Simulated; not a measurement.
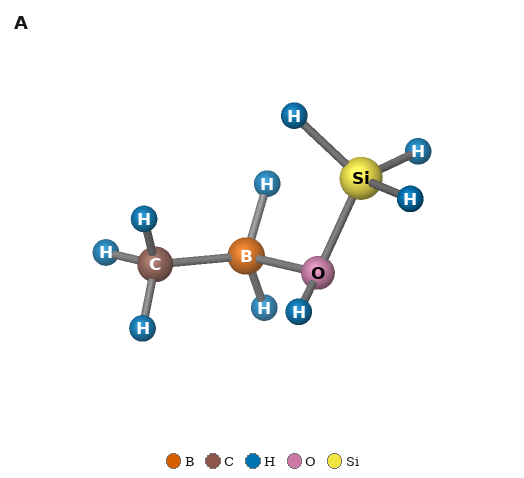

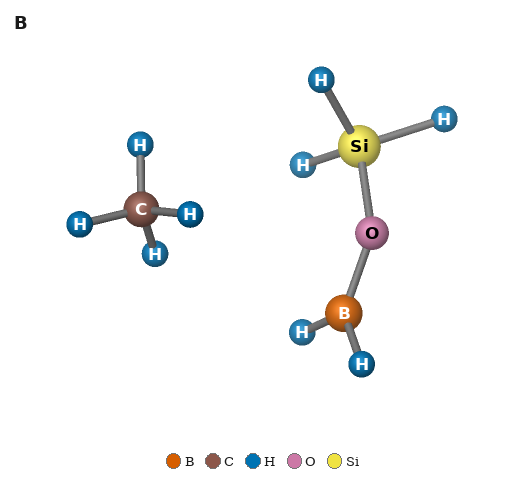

2 stationary structures of one formula. Geometries: PBE0-D4/def2-TZVP. Electronic energies: PBE-D4/STO-3G, without zero-point energy. No frequency run is at hand to confirm each as a minimum. Each is one conformer, not always the lowest.

**Which structure is the most stable?**

B is lowest; A lies 0.606 eV above it (a minimum).

Two timed runs behind this (PBE-D4/STO-3G; inputs of 13 atoms) took 0.6 s of wall time each, on 4 threads of Arm Neoverse N1. The hosts were shared, so the times are rough. The program was a development build.
